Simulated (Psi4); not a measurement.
# Geometry relaxation of GeNH$_{3}$O

The run: geometry relaxation of GeNH$_{3}$O, SMILES [NH2][Ge][OH]. Method and program: PBE0/def2-TZVP, RKS, dispersion D4 (Psi4 1.11).

The geometry comes from this level: own PBE0/def2-TZVP.

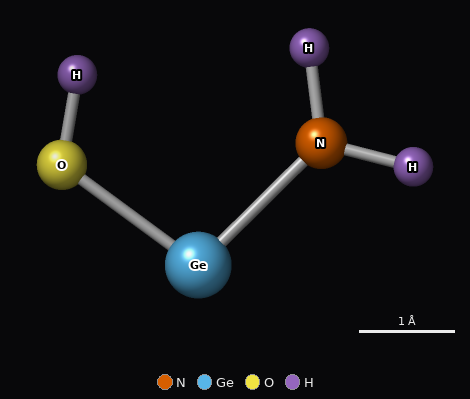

*The starting structure (ball-and-stick view, seen on its broad side). Sticks mark near contacts.*

Bond lengths as drawn: Ge–N 1.83 Å, Ge–O 1.79 Å, H–N 1.01 Å and H–O 0.96 Å.

**Input file (calc.py)**
```python
import psi4

psi4.set_memory('3300 MB')
psi4.set_num_threads(2)
psi4.set_output_file('run.log', False)

molecule = psi4.geometry("""
0 1
N     -0.832390     0.064510    -0.573480
Ge     0.517900    -1.144990    -0.329780
O      1.470520    -0.271120     0.912790
H     -1.576630    -0.111520    -1.230120
H     -0.947190     0.952600    -0.107530
H      1.129250     0.582980     1.191240
symmetry c1
""")

psi4.set_options(dict(basis='def2-TZVP', reference='rks', scf_type='df', geom_maxiter=50, max_force_g_convergence=0.0002))

energy_value = psi4.optimize("PBE0-D4")
print(f'PBE0-D4 energy: {energy_value:.10f} Eh')
molecule.save_xyz_file('final.xyz', False)
```

Run on 2 threads of AMD EPYC (Zen 3), 192 GiB of memory available, shared host.

Launch command:
```bash
python calc.py
```

**Log**
```
-----------------------------------------

    			 OPTKING 3.0: for geometry optimizations

    			        with contributions from

    			-----------------------------------------

		 -- Optimization Parameters --
	GEOM_MAXITER                   =              50
	ALG_GEOM_MAXITER               =              50
	PRINT                          =               1
	OPT_TYPE                       =             MIN
	STEP_TYPE                      =             RFO
	PROGRAM                        =            PSI4
	STEEPEST_DESCENT_TYPE          =         OVERLAP
	CONJUGATE_GRADIENT_TYPE        =        FLETCHER
	OPT_COORDINATES                =        INTERNAL
	RFO_FOLLOW_ROOT                =           False
	RFO_ROOT                       =               0
	ACCEPT_SYMMETRY_BREAKING       =           False
	DYNAMIC_LVL                    =               0
	DYNAMIC_LVL_MAX                =               0
	IRC_STEP_SIZE                  =             0.2
	IRC_DIRECTION                  =         FORWARD
	IRC_POINTS                     =              20
	IRC_MODE                       =          NORMAL
	IRC_CONVERGENCE                =            -0.7
	INTRAFRAG_STEP_LIMIT           =             0.5
	INTRAFRAG_STEP_LIMIT_MIN       =           0.001
	INTRAFRAG_STEP_LIMIT_MAX       =             1.0
	INTERFRAG_STEP_LIMIT           =             0.5
	INTERFRAG_STEP_LIMIT_MIN       =           0.001
	INTERFRAG_STEP_LIMIT_MAX       =             1.0
	ENSURE_BT_CONVERGENCE          =           False
	SIMPLE_STEP_SCALING            =           False
	CONSECUTIVE_BACKSTEPS          =               0
	RFO_NORMALIZATION_MAX          =             100
	RSRFO_ALPHA_MAX                =     100000000.0
	PRINT_TRAJECTORY_XYZ_FILE      =           False
	WRITE_TRAJECTORY               =           False
	FROZEN_DISTANCE                =
	FROZEN_BEND                    =
gradient() will perform analytic gradient computation.

   => Loading Basis Set <=

    Name: DEF2-TZVP
    Role: ORBITAL
    Keyword: BASIS

   => PBE0-D4(BJ,EEQ)ATM: Empirical Dispersion <=

        a1 =       0.400856
        a2 =       5.029288
       alp =      16.000000
        s6 =       1.000000
        s8 =       1.200655
        s9 =       1.000000
        ga =       3.000000
        gc =       2.000000
        wf =       6.000000

         ---------------------------------------------------------
                                   SCF
                              RKS Reference
                        2 Threads,   3147 MiB Core
         ---------------------------------------------------------

  ==> Geometry <==

    Molecular point group: c1
    Full point group: C1

    Geometry (in Angstrom), charge = 0, multiplicity = 1:

       Center              X                  Y                   Z               Mass
    ------------   -----------------  -----------------  -----------------  -----------------
         N           -1.288177493255     0.874635949354    -0.405579093676    14.003074004430
         GE           0.062112506745    -0.334864050646    -0.161879093676    73.921177761000
         O            1.014732506745     0.539005949354     1.080690906324    15.994914619570
         H           -2.032417493255     0.698605949354    -1.062219093676     1.007825032230
         H           -1.402977493255     1.762725949354     0.060370906324     1.007825032230
         H            0.673462506745     1.393105949354     1.359140906324     1.007825032230

  Running in c1 symmetry.

  Rotational constants: A =      0.46876  B =      0.25626  C =      0.16568 [cm^-1]
  Rotational constants: A =  14052.93352  B =   7682.41450  C =   4967.04539 [MHz]
  Nuclear repulsion =  187.955426792683596

  Charge       = 0
  Multiplicity = 1
  Electrons    = 50
  Nalpha       = 25
  Nbeta        = 25

  ==> Algorithm <==

  SCF Algorithm Type is DF.
  DIIS enabled.
  MOM disabled.
  Fractional occupation disabled.
  Guess Type is SAD.
  Energy threshold   = 1.00e-08
  Density threshold  = 1.00e-08
  Integral threshold = 1.00e-12

  ==> Primary Basis <==

  Basis Set: DEF2-TZVP
    Blend: DEF2-TZVP
    Number of shells: 50
    Number of basis functions: 128
    Number of Cartesian functions: 145
    Spherical Harmonics?: true
    Max angular momentum: 3

  ==> DFT Potential <==

   => LibXC <=

    Version 7.1.2

   => Composite Functional: PBE0-D4BJEEQATM <=

    PBE0-d4bjeeqatm Hyb-GGA Exchange-Correlation Functional

    Deriv               =              1
    GGA                 =           TRUE
    Meta                =          FALSE

    Exchange Hybrid     =           TRUE
    MP2 Hybrid          =          FALSE

   => Exchange Functionals <=

    0.7500   Perdew, Burke & Ernzerhof

   => Exact (HF) Exchange <=

    0.2500               HF

   => Correlation Functionals <=

    1.0000   Perdew, Burke & Ernzerhof

   => LibXC Density Thresholds  <==

    XC_HYB_GGA_XC_PBEH:  1.00E-15

   => Molecular Quadrature <=

    Radial Scheme          =       TREUTLER
    Pruning Scheme         =           NONE
    Nuclear Scheme         =       TREUTLER

    Blocking Scheme        =         OCTREE
    BS radius alpha        =              1
    Pruning alpha          =              1
    Radial Points          =             75
    Spherical Points       =            302
    Total Points           =         129926
    Total Blocks           =           1028
 [-0.00001486 -0.00000897 -0.00001691]
 [-0.00000679 -0.00004385 -0.00003224]
 [ 0.00001860 -0.00000961  0.00000829]
 [ 0.00003975  0.00002345  0.00004298]
 [-0.00001417 -0.00000926 -0.00001564]]
	   0.239530   0.000000   0.000000   0.000000   0.000000   0.000000   0.000000
	   0.000000   0.000000   0.000000   0.000000   0.000000   0.000000
	   0.000000   0.463097   0.000000   0.000000   0.000000   0.000000   0.000000
	   0.000000   0.000000   0.000000   0.000000   0.000000   0.000000
	   0.000000   0.000000   0.460645   0.000000   0.000000   0.000000   0.000000
	   0.000000   0.000000   0.000000   0.000000   0.000000   0.000000
	   0.000000   0.000000   0.000000   0.266699   0.000000   0.000000   0.000000
	   0.000000   0.000000   0.000000   0.000000   0.000000   0.000000
	   0.000000   0.000000   0.000000   0.000000   0.552627   0.000000   0.000000
	   0.000000   0.000000   0.000000   0.000000   0.000000   0.000000
	   0.000000   0.000000   0.000000   0.000000   0.000000   0.250000   0.000000
	   0.000000   0.000000   0.000000   0.000000   0.000000   0.000000
	   0.000000   0.000000   0.000000   0.000000   0.000000   0.000000   0.160000
	   0.000000   0.000000   0.000000   0.000000   0.000000   0.000000
	   0.000000   0.000000   0.000000   0.000000   0.000000   0.000000   0.000000
	   0.160000   0.000000   0.000000   0.000000   0.000000   0.000000
	   0.000000   0.000000   0.000000   0.000000   0.000000   0.000000   0.000000
	   0.000000   0.160000   0.000000   0.000000   0.000000   0.000000
	   0.000000   0.000000   0.000000   0.000000   0.000000   0.000000   0.000000
	   0.000000   0.000000   0.160000   0.000000   0.000000   0.000000
	   0.000000   0.000000   0.000000   0.000000   0.000000   0.000000   0.000000
	   0.000000   0.000000   0.000000   0.011153   0.000000   0.000000
	   0.000000   0.000000   0.000000   0.000000   0.000000   0.000000   0.000000
	   0.000000   0.000000   0.000000   0.000000   0.013003   0.000000
	   0.000000   0.000000   0.000000   0.000000   0.000000   0.000000   0.000000
	   0.000000   0.000000   0.000000   0.000000   0.000000   0.013003

	         Geometry (au)                                       Gradient (au)
  -2.4343026632   1.6528224038  -0.7664334093		  -0.0000792706   0.0000795147  -0.0000088326
   0.1173756267  -0.6328013450  -0.3059071525		  -0.0000148607  -0.0000089679  -0.0000169148
   1.9175665283   1.0185736243   2.0422098392		  -0.0000067929  -0.0000438500  -0.0000322386
  -3.8407124348   1.3201739139  -2.0073031723		   0.0000186028  -0.0000096145   0.0000082904
  -2.6512432224   3.3310692785   0.1140844789		   0.0000397451   0.0000234466   0.0000429777
   1.2726596935   2.6325887080   2.5684040789		  -0.0000141726  -0.0000092627  -0.0000156442

	        --- Internal Coordinate Step in ANG or DEG, aJ/ANG or AJ/DEG ---
	-------------------------------------------------------------------------------
	           Coordinate      Previous         Force          Change          New
	           ----------      --------        ------          ------        ------
	               R(1,2)       1.82909       -0.00000       -0.00000       1.82909
	               R(1,4)       1.00800        0.00018        0.00002       1.00802
	               R(1,5)       1.00945       -0.00012       -0.00002       1.00943
	               R(2,3)       1.79307        0.00025        0.00006       1.79313
	               R(3,6)       0.96098       -0.00014       -0.00002       0.96097
	             B(1,2,3)      99.33844        0.00001        0.01686      99.35530
	             B(2,1,4)     121.08967        0.00000        0.01564     121.10531
	             B(2,1,5)     127.17231        0.00000        0.00795     127.18026
	             B(2,3,6)     116.44119        0.00000        0.01350     116.45469
	             B(4,1,5)     111.73802       -0.00001       -0.02359     111.71443
	           D(1,2,3,6)       0.00431       -0.00000       -0.00315       0.00116
	           D(3,2,1,4)    -179.99816       -0.00000       -0.00289    -180.00105
	           D(3,2,1,5)       0.00519       -0.00000       -0.00384       0.00134
	-------------------------------------------------------------------------------

	                            ===> Fragment 1 <==

	 Z (Atomic Numbers)          Masses                          Geom
	       7.000000            14.003074         -2.43453381  1.65272066 -0.76665895
	      32.000000            73.921178          0.11733856 -0.63260864 -0.30576484
	       8.000000            15.994915          1.91792503  1.01845270  2.04243553
	       1.000000             1.007825         -3.84103323  1.32031191 -2.00756244
	       1.000000             1.007825         -2.65197415  3.33099067  0.11362382
	       1.000000             1.007825          1.27362113  2.63255928  2.56898155

	 - Coordinate -           - BOHR/RAD -       - ANG/DEG -
	 R(1,2)           =         3.456473           1.829087
	 R(1,4)           =         1.904883           1.008020
	 R(1,5)           =         1.907556           1.009435
	 R(2,3)           =         3.388534           1.793135
	 R(3,6)           =         1.815962           0.960966
	 B(1,2,3)         =         1.734077          99.355301
	 B(2,1,4)         =         2.113686         121.105312
	 B(2,1,5)         =         2.219714         127.180255
	 B(2,3,6)         =         2.032518         116.454691
	 B(4,1,5)         =         1.949785         111.714433
	 D(1,2,3,6)       =         0.000020           0.001158
	 D(3,2,1,4)       =        -3.141611        -180.001047
	 D(3,2,1,5)       =         0.000023           0.001342

	                                 ==> Convergence Check <==

	Measures of convergence in internal coordinates in au.

	Criteria marked as inactive (o), active & met (*), and active & unmet ( ).

	----------------------------------------------------------------------------------------------~
	   Step    Total Energy     Delta E     Max Force     RMS Force      Max Disp      RMS Disp   ~
	----------------------------------------------------------------------------------------------~
	  Convergence Criteria              o    2.00e-04 *             o             o             o~
	----------------------------------------------------------------------------------------------~
	     1   -2208.47994782   -2.21e+03 o    7.36e-05 *    3.45e-05 o    4.12e-04 o    1.82e-04 o  ~
	----------------------------------------------------------------------------------------------

	                      ===> Final Convergence Report <===

	----------------------------------------------------------------------------
	|   Required Criteria    |  One or More Criteria  |   Alternate Criteria   |
	----------------------------------------------------------------------------
	| [x]     max_force      |                        |                        |
	----------------------------------------------------------------------------

	Fragment 1 (Ang)

	    N  -1.2882998133   0.8745821068  -0.4056984447
	   Ge   0.0620928906  -0.3347620732  -0.1618037867
	    O   1.0149222180   0.5389419605   1.0808103366
	    H  -2.0325872514   0.6986789748  -1.0623562947
	    H  -1.4033642824   1.7626843517   0.0601271354
	    H   0.6739712790   1.3930903755   1.3594464920

	==> Optimization Summary <==

	Measures of convergence in internal coordinates in au. (Any backward steps not shown.)

	---------------------------------------------------------------------------------------------------------------  ~

	 Step         Total Energy             Delta E       MAX Force       RMS Force        MAX Disp        RMS Disp   ~

	---------------------------------------------------------------------------------------------------------------  ~

	     1   -2208.479947819474  -2208.479947819474      0.00007357      0.00003450      0.00041172      0.00018247  ~
	----------------------------------------------------------------------------------------------------------------

    Max angular momentum: 5

  ==> DFT Potential <==

   => LibXC <=

    Version 7.1.2

   => Composite Functional: PBE0-D4BJEEQATM <=

    PBE0-d4bjeeqatm Hyb-GGA Exchange-Correlation Functional

    Deriv               =              1
    GGA                 =           TRUE
    Meta                =          FALSE

    Exchange Hybrid     =           TRUE
    MP2 Hybrid          =          FALSE

   => Exchange Functionals <=

    0.7500   Perdew, Burke & Ernzerhof

   => Exact (HF) Exchange <=

    0.2500               HF

   => Correlation Functionals <=

    1.0000   Perdew, Burke & Ernzerhof

   => LibXC Density Thresholds  <==

    XC_HYB_GGA_XC_PBEH:  1.00E-15

   => Molecular Quadrature <=

    Radial Scheme          =       TREUTLER
    Pruning Scheme         =           NONE
    Nuclear Scheme         =       TREUTLER

    Blocking Scheme        =         OCTREE
    BS radius alpha        =              1
    Pruning alpha          =              1
    Radial Points          =             75
    Spherical Points       =            302
    Total Points           =         129926
    Total Blocks           =           1028
    Max Points             =            256
    Max Functions          =            126
    Weights Tolerance      =       1.00E-15

  -Total Gradient:
     Atom            X                  Y                   Z
    ------   -----------------  -----------------  -----------------
       1       -0.000079270618     0.000079514698    -0.000008832605
       2       -0.000014860660    -0.000008967904    -0.000016914826
       3       -0.000006792917    -0.000043849967    -0.000032238568
       4        0.000018602782    -0.000009614468     0.000008290386
       5        0.000039745075     0.000023446585     0.000042977676
       6       -0.000014172609    -0.000009262734    -0.000015644220

	total time  =          2 seconds =       0.03 minutes

    			-----------------------------------------

    			 OPTKING 3.0: for geometry optimizations

    			        with contributions from

    			-----------------------------------------

	                            ===> Fragment 1 <==

	 Z (Atomic Numbers)          Masses                          Geom
	       7.000000            14.003074         -2.43430266  1.65282240 -0.76643341
	      32.000000            73.921178          0.11737563 -0.63280134 -0.30590715
	       8.000000            15.994915          1.91756653  1.01857362  2.04220984
	       1.000000             1.007825         -3.84071243  1.32017391 -2.00730317
	       1.000000             1.007825         -2.65124322  3.33106928  0.11408448
	       1.000000             1.007825          1.27265969  2.63258871  2.56840408

	 - Coordinate -           - BOHR/RAD -       - ANG/DEG -
	 R(1,2)           =         3.456475           1.829088
	 R(1,4)           =         1.904836           1.007996
	 R(1,5)           =         1.907587           1.009451
	 R(2,3)           =         3.388419           1.793074
	 R(3,6)           =         1.815993           0.960982
	 B(1,2,3)         =         1.733783          99.338441
	 B(2,1,4)         =         2.113413         121.089669
	 B(2,1,5)         =         2.219575         127.172308
	 B(2,3,6)         =         2.032282         116.441187
	 B(4,1,5)         =         1.950196         111.738022
	 D(1,2,3,6)       =         0.000075           0.004308
	 D(3,2,1,4)       =        -3.141561        -179.998160
	 D(3,2,1,5)       =         0.000091           0.005186

	        --- Internal Coordinate Step in ANG or DEG, aJ/ANG or AJ/DEG ---
	-------------------------------------------------------------------------------
	           Coordinate      Previous         Force          Change          New
	           ----------      --------        ------          ------        ------
	               R(1,2)       1.82909       -0.00000       -0.00000       1.82909
	               R(1,4)       1.00800        0.00018        0.00002       1.00802
	               R(1,5)       1.00945       -0.00012       -0.00002       1.00943
	               R(2,3)       1.79307        0.00025        0.00006       1.79313
	               R(3,6)       0.96098       -0.00014       -0.00002       0.96097
	             B(1,2,3)      99.33844        0.00001        0.01686      99.35530
	             B(2,1,4)     121.08967        0.00000        0.01564     121.10531
	             B(2,1,5)     127.17231        0.00000        0.00795     127.18026
	             B(2,3,6)     116.44119        0.00000        0.01350     116.45469
	             B(4,1,5)     111.73802       -0.00001       -0.02359     111.71443
	           D(1,2,3,6)       0.00431       -0.00000       -0.00315       0.00116
	           D(3,2,1,4)    -179.99816       -0.00000       -0.00289    -180.00105
	           D(3,2,1,5)       0.00519       -0.00000       -0.00384       0.00134
	-------------------------------------------------------------------------------

	                                 ==> Convergence Check <==

	Measures of convergence in internal coordinates in au.

	Criteria marked as inactive (o), active & met (*), and active & unmet ( ).

	----------------------------------------------------------------------------------------------~
	   Step    Total Energy     Delta E     Max Force     RMS Force      Max Disp      RMS Disp   ~
	----------------------------------------------------------------------------------------------~
	  Convergence Criteria              o    2.00e-04 *             o             o             o~
	----------------------------------------------------------------------------------------------~
	     1   -2208.47994782   -2.21e+03 o    7.36e-05 *    3.45e-05 o    4.12e-04 o    1.82e-04 o  ~
	----------------------------------------------------------------------------------------------

Next Geometry in Ang
	Fragment 1 (Ang)

	    N  -1.2882998133   0.8745821068  -0.4056984447
	   Ge   0.0620928906  -0.3347620732  -0.1618037867
	    O   1.0149222180   0.5389419605   1.0808103366
	    H  -2.0325872514   0.6986789748  -1.0623562947
	    H  -1.4033642824   1.7626843517   0.0601271354
	    H   0.6739712790   1.3930903755   1.3594464920

    Final optimized geometry and variables:
    Molecular point group: c1
    Full point group: C1

    Geometry (in Angstrom), charge = 0, multiplicity = 1:

    N           -1.288177493255     0.874635949354    -0.405579093676
    GE           0.062112506745    -0.334864050646    -0.161879093676
    O            1.014732506745     0.539005949354     1.080690906324
    H           -2.032417493255     0.698605949354    -1.062219093676
    H           -1.402977493255     1.762725949354     0.060370906324
    H            0.673462506745     1.393105949354     1.359140906324
```

**Standard output**
```
Optimizer: Optimization complete!
PBE0-D4 energy: -2208.4799478195 Eh
```

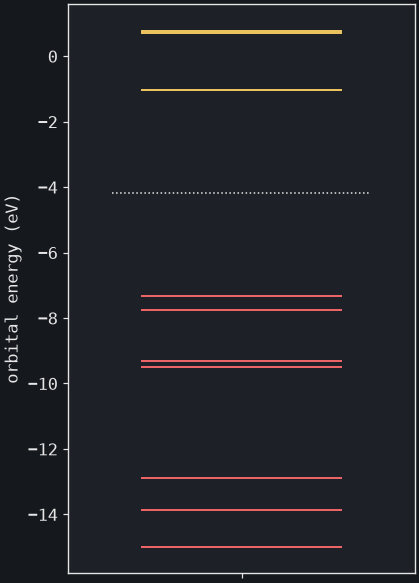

*Orbital energies near the frontier; the dotted line parts filled from empty levels, and levels within 0.02 eV of each other stand side by side.*

Highest filled −7.34 eV, lowest empty −1.05 eV, 6.29 eV apart.

**Summary**

```tsv
quantity	value
outcome	converged
total energy	−2208.479948 hartree
dispersion energy	−0.002894 hartree
basis functions	128
HOMO	−7.34 eV
LUMO	−1.05 eV
dipole moment	2.67 D
wall time	14 s (CPU time 32 s)
peak memory	0.72 GiB
```
